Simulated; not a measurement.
# GeSe and SnSe side by side

GeSe and SnSe in single layers of one structure, both calculated with the PBE functional. They differ in one element alone, Ge and Sn, which stand in one column of the periodic table. Each panel has its zero at its own valence-band top.

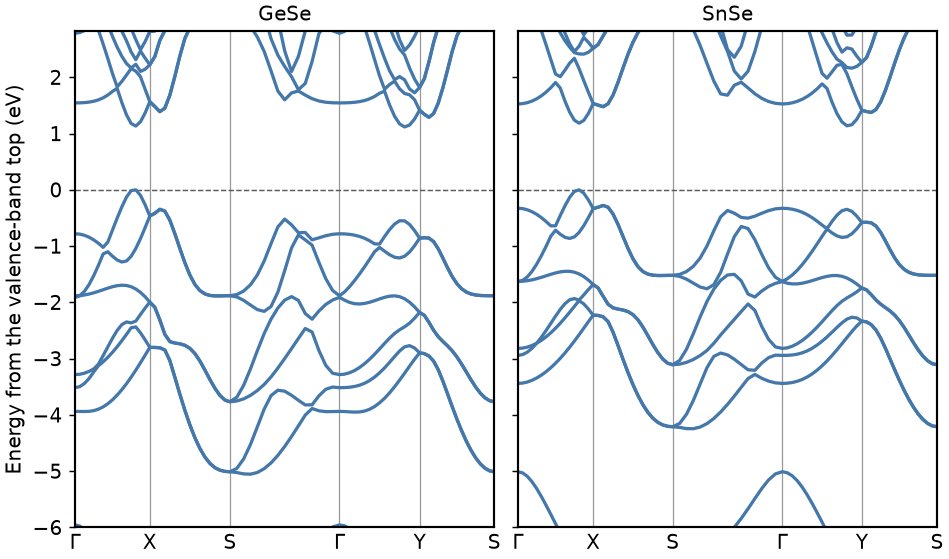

| compound | a (Å) | gap on the path (eV) | kind | valence top | conduction bottom |
| --- | --- | --- | --- | --- | --- |
| GeSe | 4.25 | 1.12 | indirect | between X and Γ (about 19 % of the way from X) | between Y and Γ (about 19 % of the way from Y) |
| SnSe | 4.51 | 1.14 | indirect | between X and Γ (about 19 % of the way from X) | between Y and Γ (about 19 % of the way from Y) |

From GeSe to SnSe the gap rises, from 1.12 to 1.14 eV. Both gaps are indirect on this path. Spin–orbit coupling is left out, which matters most for the heaviest of them.

Measured cost of the runs behind these results (SCF, bands and DOS, PBE-D3(BJ), 4 atoms, cutoff 420 eV), on shared hosts:

| formula | k-mesh | hardware | wall time |
| --- | --- | --- | --- |
| GeSe | 10×12×1 | 2 threads of AMD EPYC 7R13 (Zen 3) | 32 s |
| SnSe | 10×10×1 | 4 threads of Arm Neoverse V2 | 29 s |
